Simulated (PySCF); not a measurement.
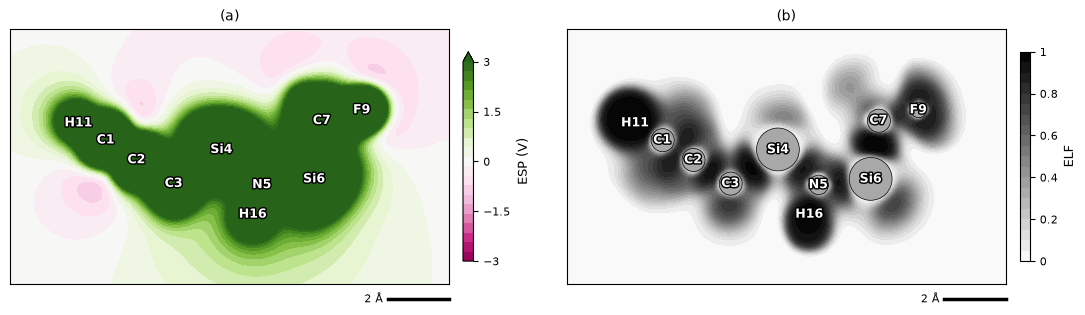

Figure 1: C₄H₈F₃NSi₂. (a) molecular electrostatic potential; (b) electron localisation function on the plane of atoms Si4, N5 and H16. Grey discs cover the atomic cores in the ELF map.

Geometry: GFN2-xTB.

All numbers below come from PBE0/pcSseg-1, SCF density, gas phase, non-relativistic in PySCF 2.14.0.

Input file:

```
{"job": {"kind": "nmr", "xc": "PBE0", "basis": "pcSseg-1"}, "charge": 0, "multiplicity": 1}
C      4.272868     0.513151     0.581943
C      3.256128    -0.115211     0.520405
C      2.028822    -0.866296     0.442914
Si     0.591749     0.205739    -0.216726
N     -0.761846    -0.925822    -0.265483
Si    -2.398700    -0.746702    -0.732853
C     -2.630310     1.164738    -0.908098
F     -2.463188     1.831093     0.252353
F     -3.866332     1.489281    -1.341810
F     -1.775555     1.734067    -1.784688
H      5.168326     1.055684     0.639423
H      1.792869    -1.248536     1.439254
H      2.191699    -1.728889    -0.208517
H      0.878593     0.675912    -1.571256
H      0.274086     1.284739     0.714991
H     -0.513421    -1.875346    -0.035037
H     -3.331486    -1.155142     0.314259
H     -2.723062    -1.286142    -2.052674
```

Launched as:

```sh
OMP_NUM_THREADS=1 python probes_run.py task.json out
```

Describe what can be read from this map.

Answer. Atoms in the plane: C, Si, N, F and H.
C–C (1.20 Å): the ELF peaks at about 0.85 between the atoms; a short, multiple covalent bond.
C–F (1.35 Å): the ELF peaks at about 0.85 between the atoms, as expected for a polar covalent bond.
Si–N (1.71 Å): the ELF peaks at about 0.90 between the atoms (a shared but strongly polarised pair).
C–Si (1.91 Å): the ELF peaks at about 0.95 between the atoms (a covalent bond).
N–H (1.01 Å): the ELF climbs to about 1 towards the hydrogen, as it does in any bond to H: a covalent bond by its length.
The ELF also peaks beside F9, away from the bonds: lone-pair regions.
Outside the dense part of the molecule the potential is most negative (−0.9 V) near C1.

Time and hardware: the PBE0/pcSseg-1 NMR shielding run behind this (18 atoms in its input) took 72 s of wall time on one thread of Arm Neoverse V1, with a peak memory of 1 GiB. The host was shared, so the time is rough.
